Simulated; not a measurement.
# AlH3O3: molecular dynamics

Purpose: to follow the molecule's vibrations and see whether its bonds hold. The start is relaxed first. Runs: 150 steps of 0.5 fs at constant energy, with velocities drawn for 1500 K; 150 steps of 0.25 fs at constant energy, with velocities drawn for 500 K.

Program: an electronic-structure code. Level of theory: RKS r2SCAN-D4/def2-SVP. These are calculated values, not measurements.

**1. The structure to begin with**

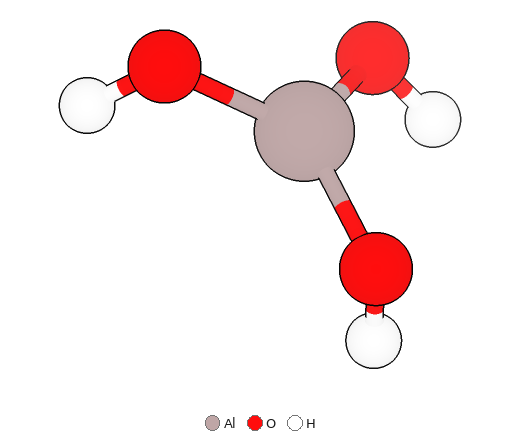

The starting structure, seen from a free direction (aluminium light grey, oxygen red, hydrogen white).

As a file:

```xyz
7

Al    0.0000    0.0000    0.0000
O     0.0000    0.0000    1.7800
H    -0.9095   -0.2814    2.1171
O     1.5415    0.0000   -0.8900
H     1.8414   -0.9519   -1.0449
O    -1.5415    0.0000   -0.8900
H    -2.0512   -0.8467   -0.6815
```

**2. Preparing the start**

The input, input.yaml:

```yaml
crystal:
  periodic: [false, false, false]
  atoms:
    - { symbol: Al, position_ang: [0.0, 0.0, 0.0] }
    - { symbol: O, position_ang: [0.0, 0.0, 1.78] }
    - { symbol: H, position_ang: [-0.9095, -0.2814, 2.1171] }
    - { symbol: O, position_ang: [1.5415, 0.0, -0.89] }
    - { symbol: H, position_ang: [1.8414, -0.9519, -1.0449] }
    - { symbol: O, position_ang: [-1.5415, 0.0, -0.89] }
    - { symbol: H, position_ang: [-2.0512, -0.8467, -0.6815] }
basis:
  gaussian: { orbitals: def2-SVP }
hamiltonian:
  xc: r2scan
  dispersion: d4
relax:
  f_tol: 0.02
  max_steps: 40
output:
  orbitals: {}
```

Launch:

```sh
$ dft run input.yaml --threads 1 --pin off --max-ram 2048MiB --backend cpu --events-out ev --progress --plain --runs-dir out
```

The program printed (excerpt; [...] marks lines left out):

```text
Warning: RAYON_NUM_THREADS=1 ignored (pool sized by the plan → 1); use --threads N
[...]
Functional definition: r2SCAN
[...]
796 factors; their error is unknown
[...]
mean field -12779.85214396 eV, -469.6509037955 hartree, gradient 3.5e-6 eV, S^2 0.000000; 0 other end points of the search recorded, 0 dependent functions left out
[...]
reference -12779.85215518 eV, -469.6509042078 hartree; 20, 20 occupied and 55, 55 virtual orbitals, 796 factors
relax step   1: F+E_penalty+E_count = -12779.87564124 eV  Δ(F+E_penalty+E_count) = +0.000e0 eV  max|allowed force component| = 1.931e0 eV/Å  Δτ_max = 0.0000 Å  (26 SCF iters, accepted)
[...]
relax step   3: F+E_penalty+E_count = -12780.21198987 eV  Δ(F+E_penalty+E_count) = -1.084e-1 eV  max|allowed force component| = 2.331e0 eV/Å  Δτ_max = 0.0871 Å  (28 SCF iters, accepted)
[...]
relax step   5: F+E_penalty+E_count = -12780.45947692 eV  Δ(F+E_penalty+E_count) = -6.501e-2 eV  max|allowed force component| = 5.944e-1 eV/Å  Δτ_max = 0.2000 Å  (31 SCF iters, accepted)
[...]
relax step   7: F+E_penalty+E_count = -12780.55742133 eV  Δ(F+E_penalty+E_count) = -2.970e-2 eV  max|allowed force component| = 3.431e-1 eV/Å  Δτ_max = 0.1663 Å  (30 SCF iters, accepted)
[...]
relax step   8: F+E_penalty+E_count = -12780.56291403 eV  Δ(F+E_penalty+E_count) = -5.493e-3 eV  max|allowed force component| = 1.844e-1 eV/Å  Δτ_max = 0.0810 Å  (26 SCF iters, accepted)
[...]
relax step   9: F+E_penalty+E_count = -12780.56427422 eV  Δ(F+E_penalty+E_count) = -1.360e-3 eV  max|allowed force component| = 5.998e-3 eV/Å  Δτ_max = 0.0265 Å  (24 SCF iters, accepted)
796 factors; their error is unknown
mean field -12780.54030617 eV, -469.6761932904 hartree, gradient 8.7e-5 eV, S^2 0.000000; 1 other end points of the search recorded, 0 dependent functions left out
[...]
reference -12780.54031725 eV, -469.6761936974 hartree; 20, 20 occupied and 55, 55 virtual orbitals, 796 factors
Total energy: -12780.56428529 eV, -469.6770745069 hartree
Atom 0 at     0.016743    -0.288300     0.090396 Å, force     0.003294    -0.002840    -0.003642 eV/Å
Atom 1 at    -0.099250    -0.074018     1.766956 Å, force    -0.001655     0.005998     0.003081 eV/Å
Atom 2 at    -0.888274    -0.003218     2.305763 Å, force    -0.000245    -0.004298    -0.001887 eV/Å
Atom 3 at     1.590051    -0.328984    -0.537535 Å, force     0.001492     0.000542     0.003629 eV/Å
Atom 4 at     1.774987    -0.450106    -1.471694 Å, force     0.000311    -0.000622    -0.003690 eV/Å
Atom 5 at    -1.288425    -0.463122    -0.984175 Å, force     0.000606    -0.000172     0.003171 eV/Å
Atom 6 at    -2.225132    -0.472252    -0.779011 Å, force    -0.003802     0.001392    -0.000661 eV/Å
Dipole moment:    -0.584019    -0.018846    -0.047172 e Å
```

Run time: 17 s. Hardware: 1 thread of Intel Xeon 6975P-C (Granite Rapids), shared host; peak memory 0.17 GiB.

Step by step:

| step | energy from step 1 (eV) | largest force component (eV/Å) |
| --- | --- | --- |
| 1 | 0.0000 | 1.9311 |
| 2 | -0.2280 | 2.1344 |
| 3 | -0.3363 | 2.3310 |
| 4 | -0.5188 | 1.2189 |
| 5 | -0.5838 | 0.5944 |
| 6 | -0.6521 | 0.3118 |
| 7 | -0.6818 | 0.3431 |
| 8 | -0.6873 | 0.1844 |
| 9 | -0.6886 | 0.0060 |

Step 1 is the start.

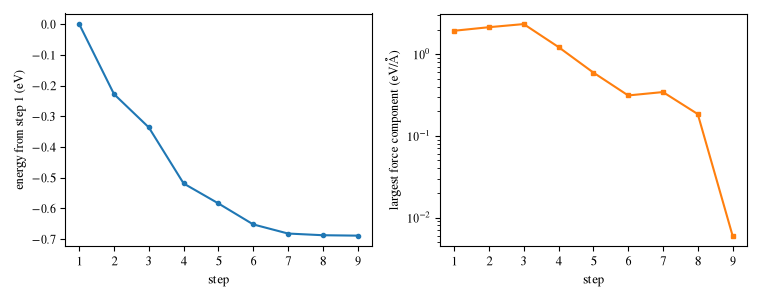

How energy and force went from step to step.

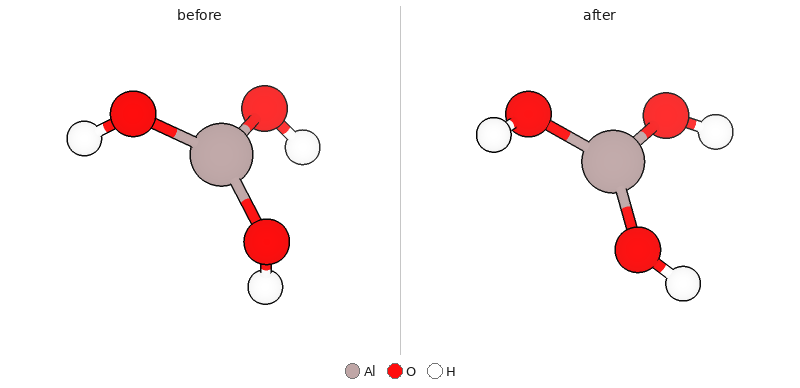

The structure before (left) and after (right), drawn at the same scale.

After: Bond lengths: Al1–O2 1.694 Å, O2–H3 0.958 Å, Al1–O4 1.694 Å, O4–H5 0.960 Å, Al1–O6 1.700 Å, O6–H7 0.959 Å. Angles: Al1–O2–H3 128.5°, O2–Al1–O4 115.7°, O2–Al1–O6 125.9°, O4–Al1–O6 118.4°, Al1–O4–H5 122.9°, Al1–O6–H7 128.0°.

**3. Run 1**

150 steps of 0.5 fs at constant energy, with velocities drawn for 1500 K, from the relaxed start.

The input, input.yaml:

```yaml
crystal:
  periodic: [false, false, false]
  atoms:
    - { symbol: Al, position_ang: [0.016743, -0.2883, 0.090396] }
    - { symbol: O, position_ang: [-0.09925, -0.074018, 1.766956] }
    - { symbol: H, position_ang: [-0.888274, -0.003218, 2.305763] }
    - { symbol: O, position_ang: [1.590051, -0.328984, -0.537535] }
    - { symbol: H, position_ang: [1.774987, -0.450106, -1.471694] }
    - { symbol: O, position_ang: [-1.288425, -0.463122, -0.984175] }
    - { symbol: H, position_ang: [-2.225132, -0.472252, -0.779011] }
basis:
  gaussian: { orbitals: def2-SVP }
hamiltonian:
  xc: r2scan
  dispersion: d4
md:
  timestep: 0.5
  n_steps: 150
  ensemble: nve
  temperature: 1500.0
  initial_velocities: maxwell_boltzmann
  seed: 742703
```

Launch:

```sh
$ dft run input.yaml --threads 1 --pin off --max-ram 2048MiB --backend cpu --events-out ev --progress --plain --runs-dir out
```

The program printed (excerpt; [...] marks lines left out):

```text
Warning: RAYON_NUM_THREADS=1 ignored (pool sized by the plan → 1); use --threads N
[...]
[... 1 set-up line as earlier in the session ...]
[...]
796 factors; their error is unknown
[...]
mean field -12780.54028873 eV, -469.6761926495 hartree, gradient 3.0e-5 eV, S^2 0.000000; 0 other end points of the search recorded, 0 dependent functions left out
[...]
reference -12780.54029975 eV, -469.6761930545 hartree; 20, 20 occupied and 55, 55 virtual orbitals, 796 factors
md step     0: t =     0.00 fs  T =  1500.0 K  F+E_penalty+E_count = -12780.56425678 eV  E_kin = 0.969450 eV  conserved = -12779.59480679 eV  (25 SCF iters)
[...]
md step    18: t =     9.00 fs  T =  1039.7 K  F+E_penalty+E_count = -12780.26619340 eV  E_kin = 0.671962 eV  conserved = -12779.59423162 eV  (26 SCF iters, 3 dispersion substeps)
[...]
md step    36: t =    18.00 fs  T =   679.0 K  F+E_penalty+E_count = -12780.03243042 eV  E_kin = 0.438867 eV  conserved = -12779.59356301 eV  (28 SCF iters, 3 dispersion substeps)
[...]
md step    54: t =    27.00 fs  T =   438.8 K  F+E_penalty+E_count = -12779.87599300 eV  E_kin = 0.283625 eV  conserved = -12779.59236815 eV  (27 SCF iters, 3 dispersion substeps)
[...]
md step    72: t =    36.00 fs  T =   282.5 K  F+E_penalty+E_count = -12779.77248038 eV  E_kin = 0.182587 eV  conserved = -12779.58989301 eV  (28 SCF iters, 3 dispersion substeps)
md step    73: t =    36.50 fs  T =   259.8 K  F+E_penalty+E_count = -12779.75667522 eV  E_kin = 0.167918 eV  conserved = -12779.58875714 eV  (28 SCF iters, 3 dispersion substeps)
```

**4. The output, continued: dynamics from the start**

The log, continued (excerpt; [...] marks lines left out):

```text
md step    74: t =    37.00 fs  T =   311.3 K  F+E_penalty+E_count = -12779.79135189 eV  E_kin = 0.201195 eV  conserved = -12779.59015690 eV  (28 SCF iters, 3 dispersion substeps)
[...]
md step    93: t =    46.50 fs  T =   860.7 K  F+E_penalty+E_count = -12780.15085016 eV  E_kin = 0.556275 eV  conserved = -12779.59457469 eV  (27 SCF iters, 3 dispersion substeps)
[...]
md step   112: t =    56.00 fs  T =  1065.9 K  F+E_penalty+E_count = -12780.28119336 eV  E_kin = 0.688890 eV  conserved = -12779.59230378 eV  (27 SCF iters, 3 dispersion substeps)
[...]
md step   131: t =    65.50 fs  T =  1085.9 K  F+E_penalty+E_count = -12780.29168090 eV  E_kin = 0.701819 eV  conserved = -12779.58986225 eV  (27 SCF iters)
[...]
md step   149: t =    74.50 fs  T =   526.6 K  F+E_penalty+E_count = -12779.92998555 eV  E_kin = 0.340353 eV  conserved = -12779.58963242 eV  (28 SCF iters)
[...]
md step   150: t =    75.00 fs  T =   529.0 K  F+E_penalty+E_count = -12779.93213926 eV  E_kin = 0.341917 eV  conserved = -12779.59022224 eV  (27 SCF iters)
Total energy: -12779.93215037 eV, -469.6538439769 hartree
Atom 0 at     0.018026    -0.097025     0.015186 Å, force     0.583860    -2.169271    -0.111171 eV/Å
Atom 1 at    -0.092357    -0.225174     1.737678 Å, force     0.154687     0.673991    -0.858195 eV/Å
Atom 2 at    -0.934528     0.023412     2.117278 Å, force    -0.324249    -0.025307     0.317688 eV/Å
Atom 3 at     1.710871    -0.367452    -0.465387 Å, force    -2.238268     0.996858     1.538186 eV/Å
Atom 4 at     1.983842    -0.633404    -1.320427 Å, force     0.401537    -0.340080    -1.384678 eV/Å
Atom 5 at    -1.481698    -0.555279    -0.834411 Å, force     1.728115    -0.440215    -2.294136 eV/Å
Atom 6 at    -1.381518    -0.963086    -1.786107 Å, force    -0.305682     1.304024     2.792305 eV/Å
Dipole moment:    -0.194631     0.198793    -0.600751 e Å
```

It took 3.9 min on 1 thread of Intel Xeon 6975P-C (Granite Rapids), shared host; peak memory 0.17 GiB.

**5. Frames and traces**

The trajectory, every 11 steps (energies from step 0):

| time (fs) | T (K) | potential energy change (meV/atom) | total energy change (meV/atom) |
| --- | --- | --- | --- |
| 0.0 | 1500 | 0.0 | 0.00 |
| 5.5 | 1069 | 40.3 | 0.56 |
| 11.0 | 746 | 70.3 | 0.71 |
| 16.5 | 680 | 76.0 | 0.34 |
| 22.0 | 601 | 83.3 | 0.30 |
| 27.5 | 347 | 107.2 | 0.69 |
| 33.0 | 258 | 115.3 | 0.63 |
| 38.5 | 528 | 89.8 | 0.10 |
| 44.0 | 653 | 78.6 | 0.40 |
| 49.5 | 750 | 69.9 | 0.69 |
| 55.0 | 1114 | 35.7 | 0.03 |
| 60.5 | 1240 | 24.2 | 0.28 |
| 66.0 | 1062 | 41.2 | 0.72 |
| 71.5 | 934 | 52.4 | 0.14 |
| 75.0 | 529 | 90.3 | 0.65 |

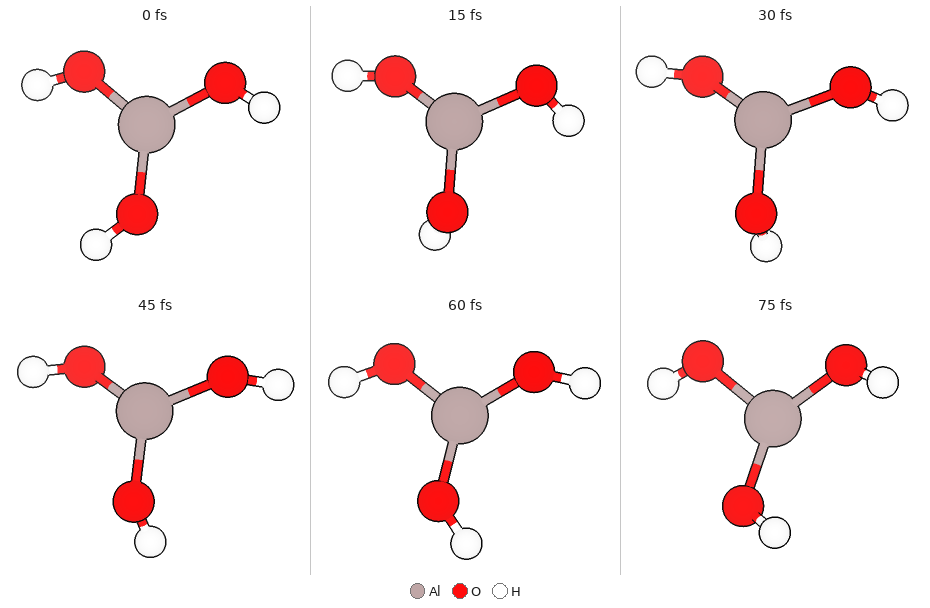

Six frames of the run, seen from a chosen angle. Sticks join atoms within a bonding distance in each frame.

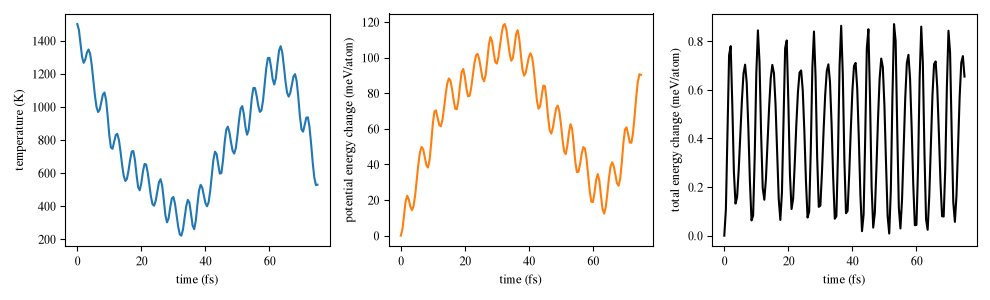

Time series of the run, each on its own scale.

**6. Snapshots as a file**

Positions (Å) and forces (eV/Å):

```xyz
7
time_fs=9.5 T=940 dE=0.3641
Al    0.030   -0.354    0.126    0.226   -0.293   -1.645
O    -0.134   -0.035    1.703   -0.882    0.426    2.952
H    -0.823    0.023    2.384    0.625   -0.111   -0.572
O     1.570   -0.323   -0.558    0.406    0.485   -0.999
H     1.480    0.108   -1.437    0.416   -0.555    0.573
O    -1.259   -0.470   -0.970    1.225   -1.111   -0.648
H    -1.948    0.099   -0.723   -2.014    1.160    0.340
7
time_fs=19.0 T=514 dE=0.6429
Al    0.048   -0.425    0.125   -0.310    0.407    0.494
O    -0.178    0.019    1.735   -0.344   -0.217    0.877
H    -0.772   -0.001    2.509    0.607   -0.100   -1.015
O     1.573   -0.305   -0.607    0.303    1.015   -0.740
H     1.472    0.425   -1.274    0.449   -1.133    0.610
O    -1.268   -0.456   -0.960    1.571   -3.163   -0.308
H    -1.679    0.348   -0.885   -2.276    3.192    0.082
7
time_fs=28.0 T=301 dE=0.7806
Al    0.058   -0.477    0.133   -0.522    1.920    0.072
O    -0.204    0.060    1.772    0.196   -0.884   -0.489
H    -0.772   -0.116    2.544    0.426   -0.004   -0.872
O     1.591   -0.282   -0.650   -0.077    0.762   -0.048
H     1.735    0.503   -1.243   -0.324   -1.340    0.859
O    -1.294   -0.432   -0.955    2.182   -3.975    1.324
H    -1.669    0.363   -1.147   -1.881    3.522   -0.846
7
time_fs=37.5 T=407 dE=0.7084
Al    0.056   -0.473    0.141   -0.099    2.201   -1.497
O    -0.199    0.064    1.760    0.428   -0.884   -0.373
H    -0.800   -0.329    2.399   -0.035    0.081   -0.047
O     1.592   -0.276   -0.652   -0.102    0.455    0.180
H     1.966    0.423   -1.246   -0.821   -1.180    0.954
O    -1.306   -0.425   -0.932    1.721   -2.521    1.912
H    -1.725    0.265   -1.369   -1.091    1.848   -1.127
7
time_fs=47.0 T=880 dE=0.4013
Al    0.053   -0.401    0.109   -0.027    1.158   -0.689
O    -0.173    0.022    1.730    0.696   -0.246    0.090
H    -0.839   -0.462    2.200   -0.677   -0.187    0.640
O     1.562   -0.300   -0.599    0.974    0.202   -0.233
H     2.026    0.254   -1.241   -0.369   -0.469    0.378
O    -1.298   -0.451   -0.878   -1.004    0.105   -0.691
H    -1.720    0.124   -1.536    0.408   -0.563    0.505
7
time_fs=56.0 T=1066 dE=0.2831
Al    0.047   -0.298    0.060   -0.432    0.314    1.123
O    -0.142   -0.052    1.724    0.868    0.091   -0.164
H    -0.915   -0.409    2.130   -0.902   -0.228    0.589
O     1.564   -0.332   -0.537    1.609    0.015   -0.316
H     2.038    0.021   -1.276    0.250    0.029   -0.356
O    -1.322   -0.492   -0.834   -2.168    0.745   -2.748
H    -1.652   -0.116   -1.703    0.775   -0.965    1.873
7
time_fs=65.5 T=1086 dE=0.2726
Al    0.029   -0.182    0.034    0.429   -0.957    0.184
O    -0.113   -0.145    1.736    0.796    0.294   -0.684
H    -0.973   -0.205    2.120   -0.869   -0.041    0.462
O     1.644   -0.359   -0.498   -1.214    0.275    1.486
H     2.058   -0.305   -1.329    0.666    0.082   -1.463
O    -1.407   -0.535   -0.827   -0.268    0.406   -3.190
H    -1.533   -0.521   -1.856    0.460   -0.060    3.205
7
time_fs=75.0 T=529 dE=0.6321
Al    0.018   -0.097    0.015    0.584   -2.169   -0.111
O    -0.092   -0.225    1.738    0.155    0.674   -0.858
H    -0.934    0.023    2.117   -0.324   -0.025    0.318
O     1.711   -0.367   -0.465   -2.238    0.997    1.538
H     1.984   -0.633   -1.320    0.402   -0.340   -1.385
O    -1.482   -0.555   -0.834    1.728   -0.440   -2.294
H    -1.381   -0.963   -1.786   -0.306    1.304    2.792
```

On run 1: The temperature starts at 1500 K and averages 895 K in the second half, where it ranges from 399 to 1366 K. About half is expected from a start at a minimum: kinetic energy passes into potential energy until both shares match. The total energy strays from its start by at most 0.87 meV/atom, 1.2 % of the mean kinetic energy, which is good for a step of 0.5 fs. No bond forms or breaks.

**7. Run 2**

150 steps of 0.25 fs at constant energy, with velocities drawn for 500 K, starting from the last frame of an earlier run, with new velocities.

The input, input.yaml:

```yaml
crystal:
  periodic: [false, false, false]
  atoms:
    - { symbol: Al, position_ang: [0.018026, -0.097025, 0.015186] }
    - { symbol: O, position_ang: [-0.092357, -0.225174, 1.737678] }
    - { symbol: H, position_ang: [-0.934528, 0.023412, 2.117278] }
    - { symbol: O, position_ang: [1.710871, -0.367452, -0.465387] }
    - { symbol: H, position_ang: [1.983842, -0.633404, -1.320427] }
    - { symbol: O, position_ang: [-1.481698, -0.555279, -0.834411] }
    - { symbol: H, position_ang: [-1.381518, -0.963086, -1.786107] }
basis:
  gaussian: { orbitals: def2-SVP }
hamiltonian:
  xc: r2scan
  dispersion: d4
md:
  timestep: 0.25
  n_steps: 150
  ensemble: nve
  temperature: 500.0
  initial_velocities: maxwell_boltzmann
  seed: 70682
```

Launch:

```sh
$ dft run input.yaml --threads 1 --pin off --max-ram 2048MiB --backend cpu --events-out ev --progress --plain --runs-dir out
```

The program printed (excerpt; [...] marks lines left out):

```text
Warning: RAYON_NUM_THREADS=1 ignored (pool sized by the plan → 1); use --threads N
[...]
[... 1 set-up line as earlier in the session ...]
[...]
796 factors; their error is unknown
[...]
mean field -12779.90846187 eV, -469.6529734406 hartree, gradient 5.4e-6 eV, S^2 0.000000; 0 other end points of the search recorded, 0 dependent functions left out
[...]
reference -12779.90847298 eV, -469.6529738489 hartree; 20, 20 occupied and 55, 55 virtual orbitals, 796 factors
md step     0: t =     0.00 fs  T =   500.0 K  F+E_penalty+E_count = -12779.93214185 eV  E_kin = 0.323150 eV  conserved = -12779.60899185 eV  (26 SCF iters)
[...]
md step    19: t =     4.75 fs  T =   579.7 K  F+E_penalty+E_count = -12779.98324738 eV  E_kin = 0.374639 eV  conserved = -12779.60860824 eV  (29 SCF iters)
[...]
md step    38: t =     9.50 fs  T =   645.6 K  F+E_penalty+E_count = -12780.02622032 eV  E_kin = 0.417281 eV  conserved = -12779.60893955 eV  (28 SCF iters)
[...]
md step    57: t =    14.25 fs  T =   625.4 K  F+E_penalty+E_count = -12780.01343225 eV  E_kin = 0.404190 eV  conserved = -12779.60924237 eV  (28 SCF iters)
[...]
md step    74: t =    18.50 fs  T =   474.1 K  F+E_penalty+E_count = -12779.91497445 eV  E_kin = 0.306398 eV  conserved = -12779.60857642 eV  (28 SCF iters)
md step    75: t =    18.75 fs  T =   470.4 K  F+E_penalty+E_count = -12779.91255006 eV  E_kin = 0.304038 eV  conserved = -12779.60851229 eV  (26 SCF iters)
```

**8. More of the same log: dynamics from the last frame of an earlier run**

Output, continued (excerpt; [...] marks lines left out):

```text
md step    76: t =    19.00 fs  T =   476.1 K  F+E_penalty+E_count = -12779.91619442 eV  E_kin = 0.307686 eV  conserved = -12779.60850810 eV  (28 SCF iters)
[...]
md step    94: t =    23.50 fs  T =   753.9 K  F+E_penalty+E_count = -12780.09631171 eV  E_kin = 0.487226 eV  conserved = -12779.60908606 eV  (27 SCF iters)
[...]
md step   112: t =    28.00 fs  T =   951.9 K  F+E_penalty+E_count = -12780.22399415 eV  E_kin = 0.615197 eV  conserved = -12779.60879678 eV  (26 SCF iters)
[...]
md step   130: t =    32.50 fs  T =  1040.1 K  F+E_penalty+E_count = -12780.28129214 eV  E_kin = 0.672241 eV  conserved = -12779.60905091 eV  (28 SCF iters)
[...]
md step   148: t =    37.00 fs  T =   885.0 K  F+E_penalty+E_count = -12780.18121367 eV  E_kin = 0.571967 eV  conserved = -12779.60924638 eV  (27 SCF iters)
[...]
md step   149: t =    37.25 fs  T =   898.6 K  F+E_penalty+E_count = -12780.19019017 eV  E_kin = 0.580780 eV  conserved = -12779.60941020 eV  (26 SCF iters)
[...]
md step   150: t =    37.50 fs  T =   901.2 K  F+E_penalty+E_count = -12780.19195036 eV  E_kin = 0.582457 eV  conserved = -12779.60949339 eV  (27 SCF iters)
Total energy: -12780.19196170 eV, -469.6633918671 hartree
Atom 0 at     0.007675    -0.272827     0.100578 Å, force     0.851314    -0.130959    -1.100126 eV/Å
Atom 1 at    -0.112311    -0.055809     1.814255 Å, force    -0.633313    -0.346071    -0.488426 eV/Å
Atom 2 at    -0.879695    -0.240081     2.394663 Å, force     0.700361     0.201350    -0.745487 eV/Å
Atom 3 at     1.634725    -0.363441    -0.608660 Å, force    -0.310739     1.342550    -0.329970 eV/Å
Atom 4 at     2.217135     0.229510    -1.181751 Å, force    -1.602884    -1.306787     1.401764 eV/Å
Atom 5 at    -1.376618    -0.482914    -0.936093 Å, force     0.960433     0.631010     2.535267 eV/Å
Atom 6 at    -1.535098    -0.757152    -1.815394 Å, force     0.034829    -0.391093    -1.273021 eV/Å
Dipole moment:    -0.181071     0.072104    -0.257599 e Å
```

Run time: 4.1 min. Hardware: 1 thread of Intel Xeon 6975P-C (Granite Rapids), shared host; peak memory 0.17 GiB.

[end of part 1 of 2]
